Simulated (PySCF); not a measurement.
**BNH4 (SMILES BN): levels of theory compared**

We compute a comparison of 3 runs (PBE/STO-6G, CCSDT(Q)/STO-6G, QCISD(T)/STO-6G) of BNH4. 

The calculation is run with PySCF 2.14.0.

2 further runs of the same task are left out: 2 set aside as unsound or not needed.

## Step 1: The system as given

The species is BNH4 (6 atoms), meant as a singlet with charge 0. As SMILES, `BN`. The B1–H3 distance was set to 2.634 Å, away from the relaxed value. At this shape a bond of the SMILES string is far longer than usual.

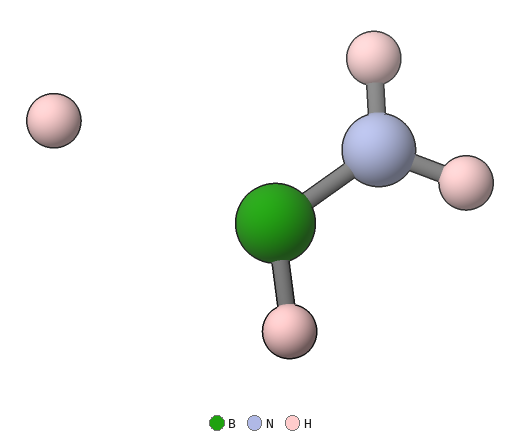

Viewed from a chosen angle; boron green, nitrogen light blue, hydrogen pink.

## Step 2: A single-point energy at PBE/STO-6G (run 1)

File mol.xyz:

```xyz
6
BH4N
B     -0.552988     0.146457    -1.121289
N     -0.278688     1.503457    -1.084889
H      0.225800    -1.368000     0.887500
H     -1.136788    -0.302643    -2.064889
H     -0.546388     2.139757    -1.816489
H      0.207212     1.947457    -0.324389
```

File job.py:

```python
from pyscf import gto, dft

system = gto.Mole()
system.atom = 'mol.xyz'
system.verbose = 3
system.charge = 0
system.basis = 'sto-6g'
system.max_memory = 1860
system.build()

mf = dft.RKS(system, xc='pbe')
mf.grids.level = 5
mf.conv_tol = 1e-10
mf.kernel()
if not mf.converged:
    mf = mf.newton().run(mf.mo_coeff, mf.mo_occ)

energy = mf.e_tot
print(f'total energy: {energy:.8f} hartree')
```

Command:

```console
$ OMP_NUM_THREADS=1 python job.py
```

What it wrote:

```text
converged SCF energy = -81.4335170420934
total energy: -81.43351704 hartree
```

Wall time 4.2 s (1 thread of Intel Xeon Platinum 8488C (Sapphire Rapids), shared host); peak memory 0.18 GiB.

## Step 3: A single-point energy at CCSDT(Q)/STO-6G (run 2)

File start.xyz:

```xyz
6
BH4N
B     -0.552988     0.146457    -1.121289
N     -0.278688     1.503457    -1.084889
H      0.225800    -1.368000     0.887500
H     -1.136788    -0.302643    -2.064889
H     -0.546388     2.139757    -1.816489
H      0.207212     1.947457    -0.324389
```

File calc.py:

```python
from pyscf import gto, scf, cc

mol = gto.M(
    atom='start.xyz',
    verbose=3,
    max_memory=1860,
    basis='sto-6g',
    spin=0,
)

mf = scf.RHF(mol)
mf.conv_tol = 1e-10
mf.kernel()
if not mf.converged:
    mf = mf.newton().run(mf.mo_coeff, mf.mo_occ)

mycc = cc.CCSDT(mf, frozen=2)
mycc.kernel()
e_bracket, e_q = mycc.ccsdt_q()
etot = mycc.e_tot + e_q
print('E = %.10f Eh' % etot)
```

Command:

```console
$ OMP_NUM_THREADS=1 python calc.py
```

What it wrote:

```text
converged SCF energy = -80.9304481393287
_make_eris_incore_RCCSDT

WARN: A large `blksize` is being used, which may cause large memory consumption
      for storing contraction intermediates. If memory is sufficient, consider using
      `pyscf.cc.rccsdt_highm.RCCSDT` instead.

WARN: A large `blksize_oovv` is being used, which may cause large memory consumption
      for storing contraction intermediates. If memory is sufficient, consider using
      `pyscf.cc.rccsdt_highm.RCCSDT` instead.

WARN: A large `blksize_oooo` is being used, which may cause large memory consumption
      for storing contraction intermediates. If memory is sufficient, consider using
      `pyscf.cc.rccsdt_highm.RCCSDT` instead.

RCCSDT converged
E(RCCSDT) = -81.1788727050812   E_corr = -0.2484245657524977
E_corr(same-spin) = -0.0107254524525001
E_corr(oppo-spin) = -0.237699113299998
_make_eris_incore_RCCSDT
E = -81.1780374168 Eh
```

It took 1.3 s on 1 thread of Intel Xeon Platinum 8488C (Sapphire Rapids), shared host; peak memory 0.1 GiB.

## Step 4: The energy at QCISD(T)/STO-6G (run 3)

File input.py:

```python
from pyscf import gto, scf, cc

mol = gto.Mole()
mol.atom = '''
B     -0.552988     0.146457    -1.121289
N     -0.278688     1.503457    -1.084889
H      0.225800    -1.368000     0.887500
H     -1.136788    -0.302643    -2.064889
H     -0.546388     2.139757    -1.816489
H      0.207212     1.947457    -0.324389
'''
mol.charge = 0
mol.max_memory = 1860
mol.basis = 'sto-6g'
mol.verbose = 4
mol.build()

hf = scf.RHF(mol)
hf.conv_tol = 1e-10
hf.kernel()
if not hf.converged:
    hf = hf.newton().run(hf.mo_coeff, hf.mo_occ)

mycc = cc.QCISD(hf, frozen=2)
mycc.kernel()
e_t = mycc.qcisd_t()
energy = mycc.e_tot + e_t
print('E = %.10f Eh' % energy)
```

Command:

```console
$ OMP_NUM_THREADS=1 python input.py
```

What it wrote:

```text
PySCF version 2.14.0

[... 60 lines left out ...]
converged SCF energy = -80.9304481393287
[... 11 lines left out ...]
Init t2, MP2 energy = -81.0923977675468  E_corr(MP2) -0.161949628218109
[... 13 lines left out ...]
QCISD converged
[... 2 lines left out ...]
E = -81.1787091395 Eh
```

Run time: 0.77 s. Hardware: 1 thread of Intel Xeon Platinum 8488C (Sapphire Rapids), shared host; peak memory 0.1 GiB.

## Step 5: Overview of the runs

```
run            level  integration grid  frozen core orbitals  energy (Eh)  dipole moment (D) of the reference  HOMO energy (eV)  LUMO energy (eV)  wall time
  1       PBE/STO-6G                 5                     –   -81.433517                                3.33             -2.27              0.09      4.2 s
  2  CCSDT(Q)/STO-6G                 –                     2   -81.178037                                3.28             -4.84              4.30      1.3 s
  3  QCISD(T)/STO-6G                 –                     2   -81.178709                                3.28             -4.84              4.30     0.77 s
```

## Step 6: Results

| quantity | value |
| --- | --- |
| run 3: total energy | -81.17871 Eh |
| run 3: dipole moment (Hartree–Fock density) | 3.28 D |
| run 3: HOMO energy (Hartree–Fock orbitals) | -4.84 eV |
| run 3: LUMO energy (Hartree–Fock orbitals) | 4.30 eV |
| run 3: HOMO–LUMO gap (Hartree–Fock orbitals) | 9.14 eV |
| run 3: correlation energy (2 core orbitals frozen) | -248.3 mEh |
| run 3: (T) correction | -3.84 mEh |
| run 3: T1 diagnostic | 0.040 |

In words: In run 3 the T1 diagnostic is large, so a single reference may not serve. In runs 1, 2, 3 the basis is minimal, so the values are rough. All runs together took 6.3 s, the longest 4.2 s.
